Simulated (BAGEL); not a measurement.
# HF/6-31G(d) (density fitting with qzvpp-jkfit, spherical functions) run of C2H3F3 (1,1,2-trifluoroethane)

What is the energy change on altering one bond length of C2H3F3 (1,1,2-trifluoroethane) at HF/6-31G* (density fitting with qzvpp-jkfit, spherical functions)? 

The results are computed with BAGEL 1.2.2.

3 further runs of the same task are left out: 3 that didn't finish.

### Step 1. The structure to begin with

C2H3F3 has 8 atoms, charge 0, and is taken as a singlet. As SMILES, `FCC(F)F`. The coordinates come from a PBE0-D4/def2-TZVP relaxation. This is one conformer, not always the lowest.

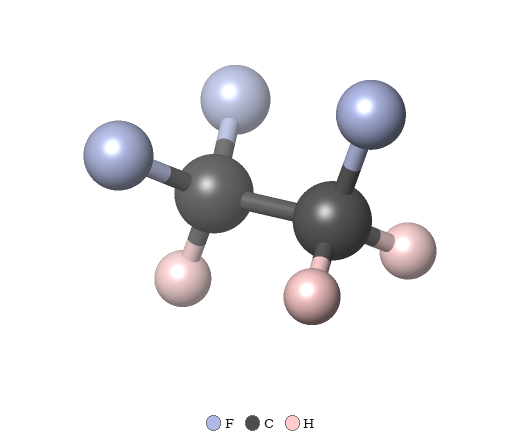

Viewed from a chosen angle; fluorine light blue, carbon dark grey, hydrogen pink.

### Step 2. The energy at HF/6-31G(d) (density fitting with qzvpp-jkfit, spherical functions)

job.json

```json
{ "bagel" : [

{
  "title" : "molecule",
  "basis" : "6-31gs.json",
  "df_basis" : "qzvpp-jkfit",
  "angstrom" : true,
  "geometry" : [
    { "atom" : "F", "xyz" : [      -0.985900,       1.458500,       0.050800 ] },
    { "atom" : "C", "xyz" : [       0.087900,       0.678700,       0.379800 ] },
    { "atom" : "C", "xyz" : [      -0.007400,      -0.670200,      -0.285700 ] },
    { "atom" : "F", "xyz" : [      -1.136200,      -1.311100,       0.094600 ] },
    { "atom" : "F", "xyz" : [      -0.044700,      -0.536600,      -1.631300 ] },
    { "atom" : "H", "xyz" : [       0.112100,       0.539700,       1.464900 ] },
    { "atom" : "H", "xyz" : [       1.006200,       1.174300,       0.050700 ] },
    { "atom" : "H", "xyz" : [       0.852800,      -1.298700,      -0.023800 ] }
  ]
},

{ "title" : "hf" },

{ "title" : "print", "file" : "orbitals.molden", "orbitals" : true }

]}
```

The basis set 6-31G* is read from a file made from the Basis Set Exchange's data (not shown).

The run is started by

```console
BAGEL_NUM_THREADS=1 BAGEL job.json > job.out
```

Log:

```text
* using 1 threads per process

  ===============================================================
  ===============================================================

  *** Geometry ***

  { "atom" : "F", "xyz" : [     -1.863081,      2.756166,      0.095998 ] },
  { "atom" : "C", "xyz" : [      0.166107,      1.282557,      0.717718 ] },
  { "atom" : "C", "xyz" : [     -0.013984,     -1.266494,     -0.539895 ] },
  { "atom" : "F", "xyz" : [     -2.147107,     -2.477620,      0.178768 ] },
  { "atom" : "F", "xyz" : [     -0.084471,     -1.014027,     -3.082710 ] },
  { "atom" : "H", "xyz" : [      0.211838,      1.019885,      2.768260 ] },
  { "atom" : "H", "xyz" : [      1.901442,      2.219105,      0.095809 ] },
  { "atom" : "H", "xyz" : [      1.611558,     -2.454187,     -0.044975 ] },

  Number of auxiliary basis functions:      435

  Since a DF basis is specified, we compute 2- and 3-index integrals:
    o Being stored without compression. Storage requirement is 0.020 GB

  Number of basis functions:       76
  Number of electrons      :       42

    * METHOD: MOLECULE                             0.14

  *** RHF ***

  === Nuclear Repulsion ===
   194.0360020086

      * DIIS with orbital gradients will be used.

  === RHF iteration (6-31gs.json) ===
      0       -375.53260792          0.02403678           0.05
      1       -375.69090452          0.01555761           0.04
      2       -375.77631708          0.00161139           0.04
      3       -375.77785729          0.00029935           0.04
      4       -375.77791043          0.00009508           0.04
      5       -375.77791774          0.00002811           0.04
      6       -375.77791834          0.00001234           0.04
      7       -375.77791843          0.00000244           0.05
      8       -375.77791844          0.00000096           0.05
      9       -375.77791844          0.00000033           0.04
     10       -375.77791844          0.00000010           0.05
     11       -375.77791844          0.00000004           0.04
     12       -375.77791844          0.00000001           0.04
     13       -375.77791844          0.00000001           0.04
    * SCF iteration converged.

    * Permanent dipole moment:
           (   -1.149547,     0.094976,    -0.684528) a.u.

    * METHOD: HF                                   0.70

    * METHOD: PRINT                                0.01

  ===============================================================
```

It took 1.8 s on 1 thread of Intel Xeon 6975P-C (Granite Rapids), shared host; peak memory 0.094 GiB.

### Step 3. The distorted shape at the same level

input.json

```json
{ "bagel" : [

{
  "title" : "molecule",
  "basis" : "6-31gs.json",
  "df_basis" : "qzvpp-jkfit",
  "angstrom" : "true",
  "geometry" : [
    { "atom" : "F", "xyz" : [      -1.720540,       1.062020,       0.314080 ] },
    { "atom" : "C", "xyz" : [      -0.646740,       0.282220,       0.643080 ] },
    { "atom" : "C", "xyz" : [      -0.742040,      -1.066680,      -0.022420 ] },
    { "atom" : "F", "xyz" : [      -1.870840,      -1.707580,       0.357880 ] },
    { "atom" : "F", "xyz" : [      -0.779340,      -0.933080,      -1.368020 ] },
    { "atom" : "H", "xyz" : [      -0.622540,       0.143220,       1.728180 ] },
    { "atom" : "H", "xyz" : [       1.006200,       1.174300,       0.050700 ] },
    { "atom" : "H", "xyz" : [       0.118160,      -1.695180,       0.239480 ] }
  ]
},

{
  "title" : "hf"
},

{
  "title" : "print",
  "file" : "orbitals.molden",
  "orbitals" : "true"
}

]}
```

The basis set 6-31G* is read from a file made from the Basis Set Exchange's data (not shown).

The run is started by

```console
BAGEL_NUM_THREADS=1 BAGEL input.json > input.out
```

Log:

```text
* using 1 threads per process

  ===============================================================
  ===============================================================

  *** Geometry ***

  { "atom" : "F", "xyz" : [     -3.251349,      2.006927,      0.593525 ] },
  { "atom" : "C", "xyz" : [     -1.222161,      0.533319,      1.215245 ] },
  { "atom" : "C", "xyz" : [     -1.402252,     -2.015733,     -0.042368 ] },
  { "atom" : "F", "xyz" : [     -3.535375,     -3.226859,      0.676295 ] },
  { "atom" : "F", "xyz" : [     -1.472739,     -1.763266,     -2.585183 ] },
  { "atom" : "H", "xyz" : [     -1.176430,      0.270647,      3.265787 ] },
  { "atom" : "H", "xyz" : [      1.901442,      2.219105,      0.095809 ] },
  { "atom" : "H", "xyz" : [      0.223290,     -3.203426,      0.452552 ] },

  Number of auxiliary basis functions:      435

  Since a DF basis is specified, we compute 2- and 3-index integrals:
    o Being stored without compression. Storage requirement is 0.020 GB

  Number of basis functions:       76
  Number of electrons      :       42

    * METHOD: MOLECULE                             0.20

  *** RHF ***

  === Nuclear Repulsion ===
   191.0478022924

      * DIIS with orbital gradients will be used.

  === RHF iteration (6-31gs.json) ===
      0       -375.37229562          0.02422538           0.04
      1       -375.53273388          0.01619210           0.04
      2       -375.62641565          0.00190571           0.05
      3       -375.62871198          0.00059474           0.04
      4       -375.62891252          0.00018007           0.03
      5       -375.62894118          0.00004555           0.03
      6       -375.62894301          0.00001949           0.03
      7       -375.62894323          0.00000361           0.03
      8       -375.62894324          0.00000132           0.03
      9       -375.62894325          0.00000044           0.03
     10       -375.62894325          0.00000017           0.03
     11       -375.62894325          0.00000007           0.03
     12       -375.62894325          0.00000002           0.03
     13       -375.62894325          0.00000001           0.03
    * SCF iteration converged.

    * Permanent dipole moment:
           (   -0.764092,     0.294646,    -0.779757) a.u.

    * METHOD: HF                                   0.61

    * METHOD: PRINT                                0.01

  ===============================================================
```

Wall time 2 s (1 thread of Intel Xeon 6975P-C (Granite Rapids), shared host); peak memory 0.097 GiB.

### Step 4. Summary of results

Level: HF/6-31G* (density fitting with qzvpp-jkfit, spherical functions).

| quantity | value |
| --- | --- |
| first shape: total energy | -375.77792 Eh |
| first shape: dipole moment | 3.41 D |
| first shape: HOMO energy | -13.97 eV |
| first shape: LUMO energy | 6.36 eV |
| first shape: HOMO–LUMO gap | 20.33 eV |
| distorted shape: total energy | -375.62894 Eh |
| distorted shape: dipole moment | 2.87 D |
| distorted shape: HOMO energy | -11.16 eV |
| distorted shape: LUMO energy | 1.45 eV |
| distorted shape: HOMO–LUMO gap | 12.62 eV |
| energy change with the C2–H7 bond stretched from 1.094 to 1.970 Å | 4.054 eV |

**Reading.** With the C2–H7 bond stretched from 1.094 to 1.970 Å the energy rises by 4.05 eV (391 kJ/mol). The first shape isn't relaxed at this level, so the change isn't measured from a minimum. A restricted reference can't describe the breaking bond well at this length.
